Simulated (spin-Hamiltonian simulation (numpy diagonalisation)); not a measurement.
# Simulated EPR of a silicon-centred radical

The curve is the simulated first-derivative EPR signal of a silicon-centred radical in a powder at 9.5 GHz. The parameters are chosen ones, not those of a real sample.

Parameters: spin S = 1/2; g = 2.0014; A⊥(²⁹Si) = −395 MHz and A∥(²⁹Si) = −594 MHz for the 4.7 % of Si atoms that are ²⁹Si; one neighbouring F atom with an isotropic coupling of 27.9 MHz and a dipolar one of 8.30 MHz to ¹⁹F; line width 0.15 mT from peak to peak.

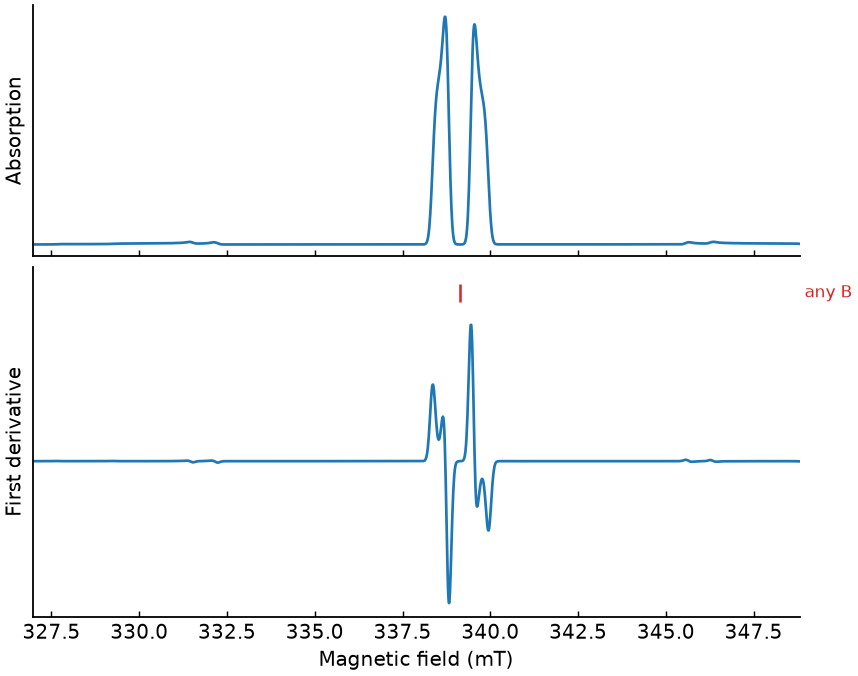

The mark above the curve shows the computed position, which hardly depends on the direction of the field, hyperfine splitting left out, without the splitting by neighbouring nuclei. Only 4.7 % of Si atoms are ²⁹Si, so its hyperfine splitting of 14 to 21 mT shows in weak satellites beside a strong signal from atoms without a nuclear spin. One ¹⁹F neighbour divides every line further into 2, 1.00 mT apart on average; the dipolar part of the coupling changes this with the direction of the field and adds shoulders.
